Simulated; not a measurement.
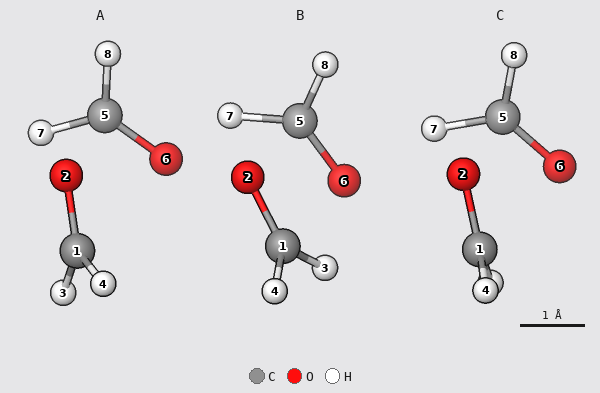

3 geometries from one relaxation of C2H4O2 (coarse preliminary run), in shuffled order. Style: ball-and-stick. Shown from a free direction.

Theory: RKS PBE-D4/def2-SVP. Settings: force threshold 0.03 eV/Å; at most 250 steps.

Question: Put them in the order of the run, from the start to the converged end.

Answer: A, C, B. They are steps 0, 5, 13, at +5.40 kcal/mol, +1.52 kcal/mol relative to the last. The atom that moves furthest after the best rigid fit is H3 (1.05 Å). By element the largest moves are H 1.05 Å, O 0.50 Å, C 0.12 Å. Among the contacts that change: C1–H3 1.102 → 1.128 Å, C5–O6 1.196 → 1.215 Å, C1–O2 1.196 → 1.214 Å. Bond angles that change, for instance: H3–C1–H4 114.7° → 117.2°. After 11 accepted moves (13 points after the start) the energy has fallen by 5.40 kcal/mol. The largest force component goes from 1.5 to 0.011 eV/Å. The line search rejected the trial steps at points 2, 11 of the run. The run took 7.5 s on 4 threads of Arm Neoverse V2, on a shared host.

Limits of the set-up: the start holds two separate molecules, 2.5 Å apart at their closest, whose relative position is a soft coordinate.
